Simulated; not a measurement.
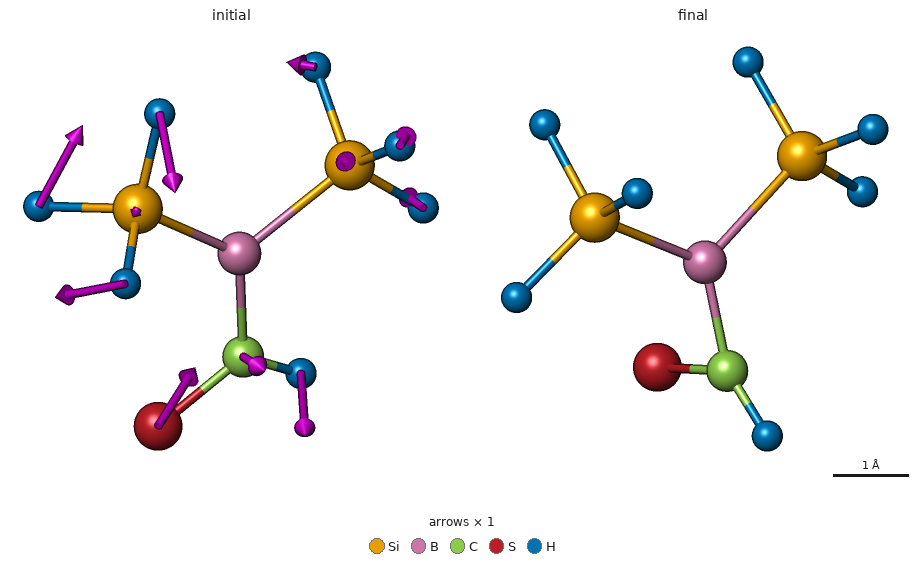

The structure of CH$_{7}$BSSi$_{2}$ (coarse preliminary run) before (left) and after (right) a relaxation, at one scale. The purple arrows give the displacements, at their true length.

The picture is a ball-and-stick view, seen at a tilt.

The start comes from a force field.

These are results of an electronic-structure code, RKS PBE-D4/def2-SVP, not measurements.

The input:
```yaml
crystal:
  periodic: [false, false, false]
  atoms:
    - {symbol: Si, position_ang: [-1.680600, -0.608400, -0.081400]}
    - {symbol: B, position_ang: [0.044100, 0.241400, -0.149700]}
    - {symbol: Si, position_ang: [1.450600, -0.655200, 0.782700]}
    - {symbol: C, position_ang: [0.440400, 1.591300, -0.921700]}
    - {symbol: S, position_ang: [-0.642300, 2.294700, -1.656600]}
    - {symbol: H, position_ang: [-2.674200, 0.399600, 0.514700]}
    - {symbol: H, position_ang: [-2.135800, -0.875100, -1.458700]}
    - {symbol: H, position_ang: [-1.648000, -1.780900, 0.697900]}
    - {symbol: H, position_ang: [1.145600, -0.731300, 2.265700]}
    - {symbol: H, position_ang: [2.735900, 0.101900, 0.660400]}
    - {symbol: H, position_ang: [1.642700, -2.008800, 0.266600]}
    - {symbol: H, position_ang: [1.398700, 1.975600, -0.886000]}
basis:
  gaussian: {orbitals: def2-SVP}
hamiltonian: {xc: pbe, dispersion: d4}
relax: {f_tol: 0.03, max_steps: 200}
```

Run as
```bash
dft run in.yaml --threads 4 --pin off --events-out ev --progress --plain --max-ram 10444MiB
```

Question: What changed between the two?

Answer: The energy falls by 46.0 kcal/mol in 26 accepted moves (28 points after the start). Largest force component: 6.6 eV/Å at the start, 0.014 eV/Å at the end. The line search rejected the trial steps at points 19, 21 of the run, counted from 0. The forces were under the threshold at step 18 (counted from 0), but the run went on from there. The largest move after the best rigid fit is that of H12, 1.86 Å. By element the largest moves are H 1.86 Å, S 1.33 Å, C 0.71 Å, Si 0.42 Å, B 0.13 Å. Some distances before and after: B2–S5 2.638 → 2.203 Å, C4–S5 1.486 → 1.662 Å, B2–Si3 1.911 → 2.030 Å, Si1–B2 1.924 → 2.029 Å. Among the angles between lasting bonds that change: B2–C4–S5 117.1° → 88.1°, B2–C4–H12 121.7° → 144.7°, Si1–B2–C4 127.6° → 121.0°. Among other motions, groups turn about B2–C4 by about 90°, Si1–B2 by about 80°, B2–Si3 by about 20°. The run took 42 s on 4 threads of Arm Neoverse V1 (shared host).
